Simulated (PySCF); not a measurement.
**Atomic calculation for Fr⁴³⁺**

Fr⁴³⁺, configuration 1s2 2s2 2p6 3s2 3p6 3d10 4s2 4p6 4d8, multiplicity 3. Computed at this level: unrestricted PW91, even-tempered 18s14p9d4f3g, spin-free X2C-1e, Gaussian nucleus (PySCF).

Summary:

- outcome: converged
- total energy: −23090.0594 hartree
- ⟨S²⟩: 2.000
- ⟨L²⟩: 12.00
- SCF iterations: 5
- hardware: 2 threads of Arm Neoverse V2, 23 GiB of memory available, shared host
- wall time: 2.1 s (CPU time 4.1 s)

Input:
```python
from pyscf import gto, scf, dft, mp, cc
mol = gto.M(atom="Fr 0 0 0", charge=43, spin=2, symmetry="D2h",
            basis=gto.etbs([(0, 18, 5, 2.5), (1, 14, 6.4, 2.5), (2, 9, 6.4, 2.5), (3, 4, 31, 2.7), (4, 3, 46, 2.7)]),
            nucmod="G")
mf = dft.UKS(mol, xc="PW91,PW91").sfx2c1e()
mf.irrep_nelec = {'Ag': (8, 6), 'B1g': (2, 2), 'B2g': (2, 2), 'B3g': (2, 2), 'B1u': (3, 3), 'B2u': (3, 3), 'B3u': (3, 3)}
mf.kernel()
```

The script is an equivalent of what the driver set up; the driver started from orbitals of its own, so the log can be shorter than this script's would be, and it computed the properties (radii, ⟨L²⟩, response) afterwards. It held the occupations shell by shell, which the script's counts by irreducible representation don't always enforce.

Launched within a batch (the task file carries these settings):
```bash
OMP_NUM_THREADS=2 python <driver script> TASK.json OUT
```

Output (extracts):
```
damping factor = 0
level_shift factor = 0
DIIS = <class 'pyscf.scf.diis.CDIIS'>
diis_start_cycle = 1
diis_space = 10
diis_damp = 0
SCF conv_tol = 1e-09
SCF conv_tol_grad = None
number electrons alpha = 23  beta = 21
XC functionals = PW91,PW91
    J. P. Perdew. In P. Ziesche and H. Eschrig, editors, Proceedings of the 75. WE-Heraeus-Seminar and 21st Annual International Symposium on Electronic Structure of Solids, 11. Berlin, 1991. Akademie Verlag.
    J. P. Perdew, J. A. Chevary, S. H. Vosko, K. A. Jackson, M. R. Pederson, D. J. Singh, and C. Fiolhais.,  Phys. Rev. B 46, 6671 (1992)
    J. P. Perdew, J. A. Chevary, S. H. Vosko, K. A. Jackson, M. R. Pederson, D. J. Singh, and C. Fiolhais.,  Phys. Rev. B 48, 4978 (1993)
    J. P. Perdew. In P. Ziesche and H. Eschrig, editors, Proceedings of the 75. WE-Heraeus-Seminar and 21st Annual International Symposium on Electronic Structure of Solids, 11. Berlin, 1991. Akademie Verlag.
    J. P. Perdew, J. A. Chevary, S. H. Vosko, K. A. Jackson, M. R. Pederson, D. J. Singh, and C. Fiolhais.,  Phys. Rev. B 46, 6671 (1992)
    J. P. Perdew, J. A. Chevary, S. H. Vosko, K. A. Jackson, M. R. Pederson, D. J. Singh, and C. Fiolhais.,  Phys. Rev. B 48, 4978 (1993)
cycle= 1 E= -23090.0594180627  delta_E= -0.0349  |g|= 0.045  |ddm|= 0.0501
cycle= 2 E= -23090.0594342258  delta_E= -1.62e-05  |g|= 0.00845  |ddm|= 0.00412
cycle= 3 E= -23090.0594348742  delta_E= -6.48e-07  |g|= 0.000943  |ddm|= 0.000562
cycle= 4 E= -23090.0594348791  delta_E= -4.9e-09  |g|= 2.4e-05  |ddm|= 3.31e-05
cycle= 5 E= -23090.0594348791  delta_E= 2.55e-11  |g|= 3.71e-07  |ddm|= 2.19e-06
converged SCF energy = -23090.0594348791  <S^2> = 2.00004  2S+1 = 3.0000267
```

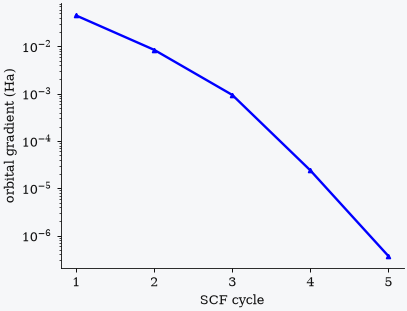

Fig. 1: Convergence: orbital gradient against the SCF cycle. The residual falls at every step. It goes from 0.045 to 3.7×10⁻⁷ in 5 steps.

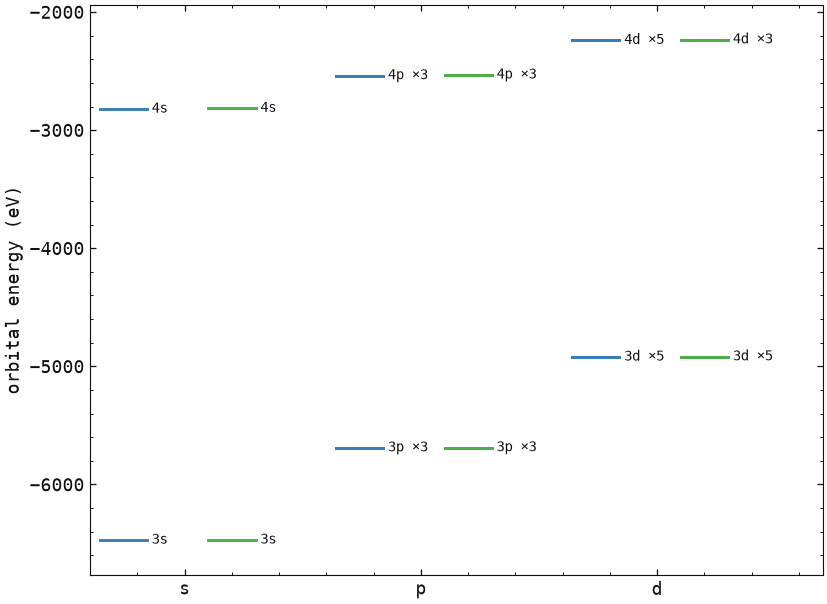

Fig. 2: Orbital energies of the mean field, from the top down to −6472 eV, by angular momentum, α spin at the left of each column and β at the right; ×n counts the orbitals under one label. The highest filled orbital is 4d β at −2233 eV, the lowest empty one d β at −2231 eV.
